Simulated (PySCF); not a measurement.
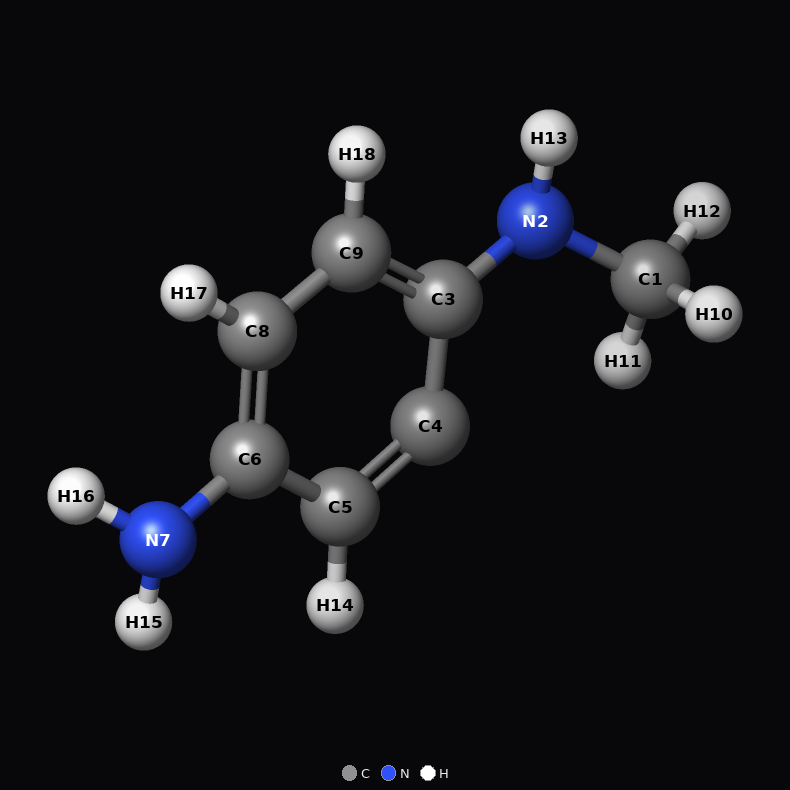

Charge 0, doublet. The geometry was computed by an optimisation with GFN2-xTB. No frequency run is at hand to confirm it as a minimum. Level of theory: UKS B3LYP, pcH-1 on C H N, non-relativistic (PySCF 2.14.0). Fermi-contact and spin-dipolar terms alone, no spin-orbit part.

> Which nucleus has the largest dipolar (anisotropic) hyperfine coupling?

13C at C4: principal values −78.4, −61.1, 139.5 MHz.

List the isotropic and dipolar parts for the nuclei with the largest dipolar parts, one of each equivalent set.

| atom | isotope | a_iso (MHz) | dipolar part (MHz) |
| --- | --- | --- | --- |
| C4 | 13C | 375.9 | −78.4, −61.1, 139.5 |
| C3 | 13C | −0.6 | −14.0, −4.6, 18.6 |
| C5 | 13C | 10.3 | −12.9, −1.6, 14.5 |
| H11 | 1H | 5.2 | −8.2, −4.5, 12.7 |
| H14 | 1H | 66.3 | −6.7, −5.5, 12.2 |
| C6 | 13C | 53.6 | −6.1, −2.6, 8.7 |
| C9 | 13C | 39.2 | −5.1, −2.1, 7.3 |
| C8 | 13C | −6.0 | −6.2, 2.3, 3.9 |

Timing: the PySCF run behind this (18 atoms in its input) took 87 s on one thread of Intel Xeon Platinum 8488C, with a peak memory of 1.1 GiB. The host was shared with other jobs.
